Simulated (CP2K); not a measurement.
**C3H5NS (SMILES Cc1cs[nH]1): a first try and a second**

Aim: a single-point energy of C3H5NS at AM1.

Program for the calculation: CP2K 2026.2.

3 further runs of the same task are left out: 3 that didn't finish.

### Step 1. The molecule

C3H5NS: 10 atoms, total charge 0, spin state singlet. As SMILES, `Cc1cs[nH]1`. The shape is that of a GFN2-xTB optimisation.

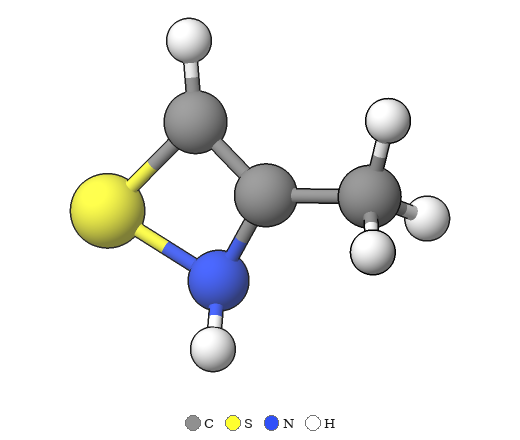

Viewed from a chosen angle; carbon grey, sulfur yellow, nitrogen blue, hydrogen white.

### Step 2. Try one

Contents of mol.inp:

```
&GLOBAL
 PROJECT_NAME mol
 RUN_TYPE ENERGY
 PRINT_LEVEL MEDIUM
&END GLOBAL

&FORCE_EVAL
 METHOD QS
 &DFT
  &QS
   METHOD AM1
   EPS_DEFAULT 1.0E-10
   &SE
    &COULOMB
     CUTOFF [angstrom] 50
     RC_RANGE [angstrom] 0
    &END COULOMB
    &EXCHANGE
     CUTOFF [angstrom] 50
     RC_RANGE [angstrom] 0
    &END EXCHANGE
   &END SE
  &END QS
  &POISSON
   PERIODIC NONE
   POISSON_SOLVER ANALYTIC
  &END POISSON
  &SCF
   SCF_GUESS ATOMIC
   EPS_SCF 1.0E-06
   MAX_SCF 100
   &DIAGONALIZATION
    ALGORITHM STANDARD
   &END DIAGONALIZATION
   &MIXING
    METHOD DIRECT_P_MIXING
    ALPHA 0.4
   &END MIXING
  &END SCF
  ! extra output
  &PRINT
   &MOMENTS
    PERIODIC F
    REFERENCE COM
    MAX_MOMENT 1
   &END MOMENTS
   &MO ON
    ENERGIES T
    OCCUPATION_NUMBERS T
    NDIGITS 6
    &EACH
     QS_SCF 0
    &END EACH
    ADD_LAST NUMERIC
   &END MO
   &HIRSHFELD OFF
   &END HIRSHFELD
  &END PRINT
 &END DFT
 ! structure
 &SUBSYS
  &CELL
   ABC [Ang] 14 12.5 13.9
   PERIODIC NONE
  &END CELL
  &COORD
   SCALED T
   C    0.40981643   0.47820840   0.44331223
   C    0.49916286   0.52681160   0.47997122
   C    0.53166429   0.55712200   0.56695036
   S    0.64223429   0.60187320   0.52059137
   N    0.58151714   0.54437240   0.42418705
   H    0.38012643   0.52607400   0.38494460
   H    0.42374571   0.39812680   0.41561583
   H    0.35776571   0.47305880   0.50110288
   H    0.50721357   0.55548200   0.63959568
   H    0.57857500   0.58323480   0.36040432
  &END COORD
 &END SUBSYS
&END FORCE_EVAL
```

Started as:

```
OMP_NUM_THREADS=1 cp2k.psmp mol.inp > mol.out
```

Output:

```text
*******************************************************************************
 *   ___                                                                       *
 *  /   \                                                                      *
 * [ABORT]                                                                     *
 *  \___/                            Unknown unit: Ang                         *
 *    |                                                                        *
 *  O/|                                                                        *
 * /| |                                                                        *
 * / \                                                   common/cp_units.F:384 *
 *******************************************************************************

 ===== Routine Calling Stack =====

            6 val_create_parsing
            5 section_vals_parse
            4 section_vals_parse
            3 section_vals_parse
            2 section_vals_parse
            1 read_input

Program received signal SIGABRT: Process abort signal.

Backtrace for this error:
#0  0x59e95332f957 in ???
#1  0x59e973be4cac in __pthread_kill_implementation
#2  0x59e973b8bfb7 in raise
#3  0x59e973b75d37 in abort
#4  0x59e953a02d83 in ???
#5  0x59e953a04297 in ???
#6  0x59e953a04497 in ???
#7  0x59e953a39b03 in ???
#8  0x59e953b709a7 in ???
#9  0x59e953b71aab in ???
#10  0x59e953b7367b in ???
#11  0x59e953b738f7 in ???
#12  0x59e953b738f7 in ???
#13  0x59e953b738f7 in ???
#14  0x59e953449807 in ???
#15  0x59e953cb4e8b in ???
#16  0x59e953cb9d0b in ???
#17  0x59e9533d0db3 in ???
#18  0x59e9533cef13 in ???
#19  0x59e973b76573 in __libc_start_call_main
#20  0x59e973b76657 in __libc_start_main_impl
#21  0x59e9533cf06f in ???
#22  0xffffffffffffffff in ???
```

Wall time 0.34 s (1 thread of Arm Neoverse N1, shared host); peak memory 0.13 GiB.

### Step 3. Diagnosis

The program refused the input.

The log says `\___/                            Unknown unit: Ang`. The fault: the input holds a word that the program doesn't know.

### Step 4. Try two

Contents of mol.inp:

```
&global
  project_name mol
  run_type ENERGY
  print_level MEDIUM
&end global

&force_eval
  method Quickstep
  &dft
    charge 0
    multiplicity 1
    &qs
      method AM1
      eps_default 1.0E-10
      &se
        &coulomb
          cutoff [angstrom] 50
          rc_range [angstrom] 0
        &end coulomb
        &exchange
          cutoff [angstrom] 50
          rc_range [angstrom] 0
        &end exchange
      &end se
    &end qs
    &poisson
      periodic NONE
      poisson_solver ANALYTIC
    &end poisson
    &scf
      scf_guess ATOMIC
      eps_scf 1.0E-06
      max_scf 100
      level_shift 0.3
      &diagonalization
        algorithm STANDARD
      &end diagonalization
      &mixing
        method DIRECT_P_MIXING
        alpha 0.4
      &end mixing
    &end scf
    &print
      &moments
        periodic F
        reference COM
        max_moment 1
      &end moments
      &mo ON
        energies T
        occupation_numbers T
        ndigits 6
        &each
          qs_scf 0
        &end each
        add_last NUMERIC
      &end mo
      &hirshfeld OFF
      &end hirshfeld
    &end print
  &end dft
  &subsys
    &cell
      abc [angstrom] 14 12.5 13.9
      periodic NONE
    &end cell
    &coord
      SCALED T
      C    0.40981643   0.47820840   0.44331223
      C    0.49916286   0.52681160   0.47997122
      C    0.53166429   0.55712200   0.56695036
      S    0.64223429   0.60187320   0.52059137
      N    0.58151714   0.54437240   0.42418705
      H    0.38012643   0.52607400   0.38494460
      H    0.42374571   0.39812680   0.41561583
      H    0.35776571   0.47305880   0.50110288
      H    0.50721357   0.55548200   0.63959568
      H    0.57857500   0.58323480   0.36040432
    &end coord
  &end subsys
&end force_eval
```

Started as:

```
OMP_NUM_THREADS=1 cp2k.psmp -i mol.inp -o mol.out
```

Output:

```text
CP2K| version string:                                       CP2K version 2026.2
[...]
 GLOBAL| Method name                                                        CP2K
[...]
 GLOBAL| Run type                                                         ENERGY
[...]
                             - Atoms:                                         10
[...]
                             - Spherical basis functions:                     25
[...]
 Number of electrons:                                                         28
[...]
     1 P_Mix/Diag. 0.40E+00    0.0     0.75658705       -23.9601281250 -2.40E+01
[...]
    29 DIIS/Diag.  0.24E-06    0.0     0.00000077       -31.3214716024 -1.46E-12
  *** SCF run converged in    29 steps ***
  Core-core repulsion energy [eV]:                           2035.87697337280497
  Core Hamiltonian energy [eV]:                             -1343.40439087021605
  Two-electron integral energy [eV]:                        -3089.54633845688795
  Electronic energy [eV]:                                   -2888.17756009865980
  Total energy [eV]:                                         -852.30058672585506
  Atomic reference energy [eV]:                               854.87722814355448
  Heat of formation [kcal/mol]:                                59.41876736624571
[...]
 SE_DIPOLE| Moment [Debye]          1.66714719      -0.50953700       0.83997742
 SE_DIPOLE| Derivative [a.u.]       0.00000000       0.00000000       0.00000000
 ENERGY| Total FORCE_EVAL ( QS ) energy [hartree]            -31.321471602426506
[...]
```

Wall time 0.46 s (1 thread of Arm Neoverse N1, shared host); peak memory 0.13 GiB.

### Step 5. Summary of results

Level: AM1.

| quantity | value |
| --- | --- |
| total energy | -31.32147 Eh |
| dipole moment | 1.94 D |
| HOMO energy | -8.54 eV |
| LUMO energy | 0.21 eV |
| HOMO–LUMO gap | 8.75 eV |
| heat of formation | 59.4 kcal/mol |
